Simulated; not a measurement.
**CH₆FGeN: density, localisation and related maps**

The calculation's input:

```
crystal:
  periodic: [false, false, false]
  atoms:
    - {symbol: C, position_ang: [0.116930, 1.056352, -0.944636]}
    - {symbol: N, position_ang: [-0.614613, 0.348315, 0.088170]}
    - {symbol: Ge, position_ang: [0.124600, -1.008728, 1.021903]}
    - {symbol: F, position_ang: [0.423860, -2.404608, 0.002987]}
    - {symbol: H, position_ang: [0.128827, 0.539846, -1.911904]}
    - {symbol: H, position_ang: [-0.304275, 2.054616, -1.094440]}
    - {symbol: H, position_ang: [1.155227, 1.190670, -0.630877]}
    - {symbol: H, position_ang: [-1.595757, 0.244999, -0.121900]}
    - {symbol: H, position_ang: [1.513386, -0.582751, 1.507504]}
    - {symbol: H, position_ang: [-0.865086, -1.489910, 2.086193]}
basis:
  gaussian: {orbitals: def2-TZVPP}
hamiltonian: {xc: pbe0, dispersion: d4}
output: {orbitals: {seedname: orbitals}}
```

Command:

```sh
dft run in.yaml --threads 4 --pin off --events-out ev --progress --plain --max-ram 10444MiB
```

Geometry: PBE0-D4/def2-TZVP.

All numbers below come from RKS PBE0-D4/def2-TZVPP.

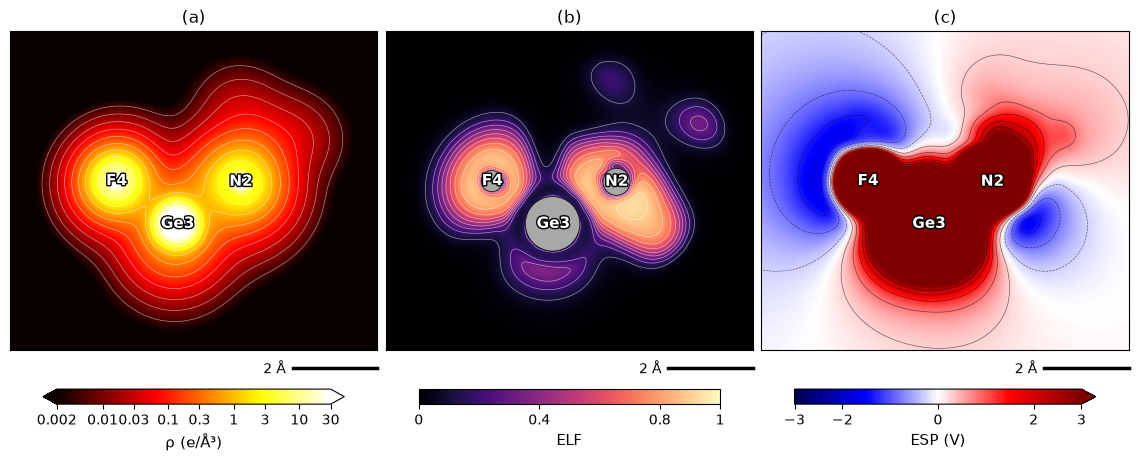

Figure 1. (a) electron density; (b) ELF; (c) molecular electrostatic potential on the plane of atoms N2, Ge3 and F4. Grey discs cover the atomic cores in the ELF map.

### Read the bonding off the picture.

The plane passes through N, Ge and F nuclei.
Ge–F (1.75 Å): the density is about 0.94 e/Å³ at the midpoint; the ELF peaks at about 0.80 in the valence shell of F, 0.5 Å from its nucleus, and is about 0.25 at the midpoint.
Ge–N (1.81 Å): ρ at the midpoint is about 1 e/Å³; the ELF peaks at about 0.85 in the valence shell of N, 0.6 Å from its nucleus, and is about 0.50 at the midpoint.
The ELF also peaks beside N2 and F4, away from the bonds: lone-pair regions.
In this plane, outside the dense part of the molecule, the potential is most negative (−1.7 V) near F4.

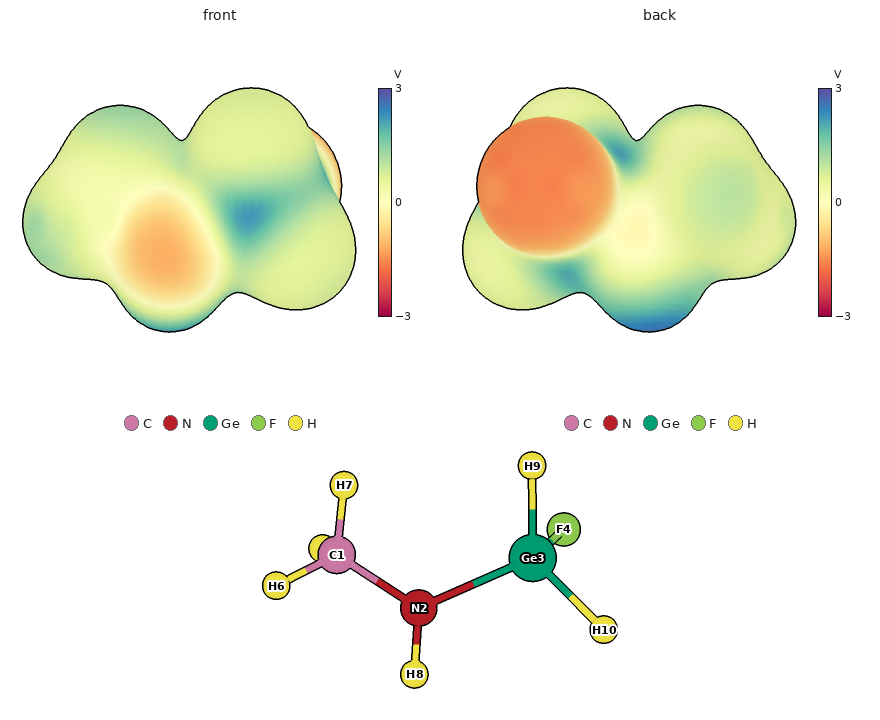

Figure 2. The electrostatic potential painted on the density surface at 0.004 e/bohr³, seen from the front and from behind; the colour scale runs from red (negative) to blue (positive). The bare structure is drawn below in the same view.

### Where is the surface potential most negative and most positive?

The most negative region (about −1.6 V) lies over F4, the most positive (about +2.5 V) over H8.

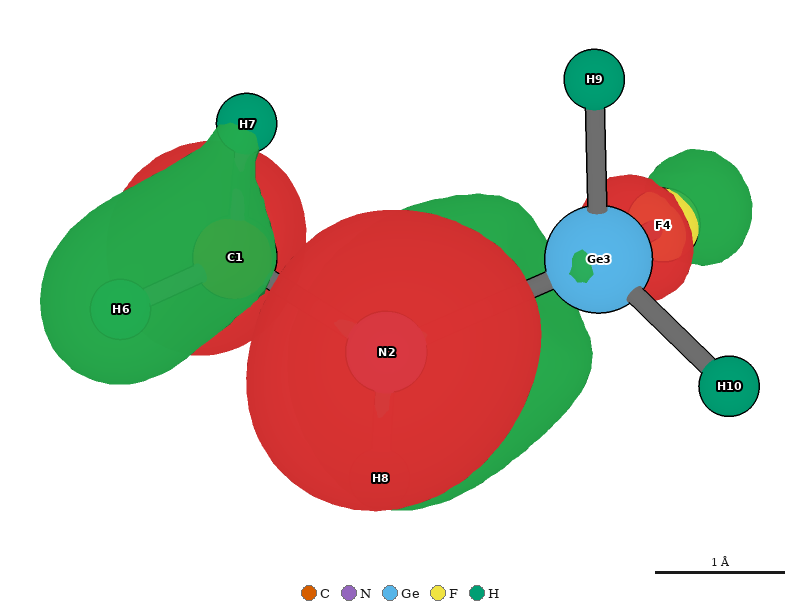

Figure 3. The HOMO at ±0.1 Å⁻³ᐟ² (green and red are the two phases), seen across its widest extent.

### Where does this orbital lie, and at what energy?

It lies mainly on N2 (about 60 %), C1 (about 10 %), Ge3 (about 10 %) and H5 (about 5 %). Its energy is −7.20 eV.

A run of the PBE0-D4/def2-TZVPP single point behind this (10 atoms in its input) took 2.4 s (wall time) on 4 threads of Arm Neoverse V1. The host was shared with other jobs. The program was a development build.
